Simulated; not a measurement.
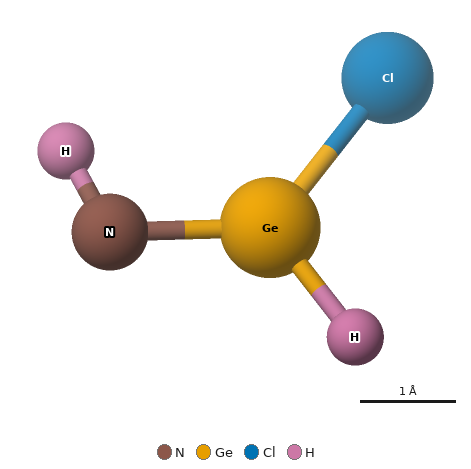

*The structure (ball-and-stick view, seen at a tilt). Sticks mark near contacts.*

Run report: GeNH2Cl, single-point calculation

GeNH2Cl, computed with PBE0/def2-TZVP, RKS, dispersion D4.

The geometry was optimised with r2SCAN/def2-SVP.

### Input file
```yaml
crystal:
  periodic: [false, false, false]
  atoms:
    - symbol: N
      position_ang: [-0.671572, 0.392740, -0.717603]
    - symbol: Ge
      position_ang: [0.413547, -0.088705, 0.491876]
    - symbol: Cl
      position_ang: [1.275883, -2.043499, 0.849780]
    - symbol: H
      position_ang: [-0.931599, -0.372843, -1.351612]
    - symbol: H
      position_ang: [0.940340, 0.877107, 1.542759]
basis:
  gaussian: {orbitals: def2-TZVP}
hamiltonian: {xc: pbe0, dispersion: d4}
```

Command:
```bash
dft run job.yaml --threads 1 --pin off --max-ram 3480MiB --events-out events.jsonl --progress --plain --runs-dir runs
```

### Output
```
Functional definition: PBE0
  name "PBE0"
  parameter a = 0.25
  parameter kappa = 0.804
  parameter beta = 0.06672455060314922
  exchange = (1 - a)*pbe_x(kappa = kappa, mu = beta*pi^2/3) + a*exact_x
  correlation = pbe_c(beta = beta)
912 factors; their error is unknown
mean field evaluation 1: about -70540.6343 eV, gradient 7.1e1 eV
mean field evaluation 2: about -70464.5423 eV, gradient 1.5e2 eV
mean field evaluation 4: about -70550.5958 eV, gradient 1.3e1 eV
mean field evaluation 8: about -70550.9222 eV, gradient 2.1e-1 eV
mean field evaluation 16: about -70551.2350 eV, gradient 2.9e-4 eV
mean field -70551.23497846 eV, -2592.7100641137 hartree, gradient 3.5e-5 eV, S^2 0.000000; 0 other end points of the search recorded, 0 dependent functions left out
reference -70551.23500215 eV, -2592.7100649843 hartree; 29, 29 occupied and 99, 99 virtual orbitals, 912 factors
Total energy: -70551.32052950 eV, -2592.7132080564 hartree
```

### Summary

| quantity | value |
| --- | --- |
| outcome | converged |
| total energy | −2592.713208 hartree |
| SCF energy | −2592.710065 hartree |
| dispersion energy | −0.003143 hartree |
| basis functions | 128 |
| SCF solution under orbital rotations | stable |
| hardware | 1 thread of Arm Neoverse V2, 24 GiB of memory available, shared host |
| wall time | 2.5 s |
| peak memory | 0.24 GiB |
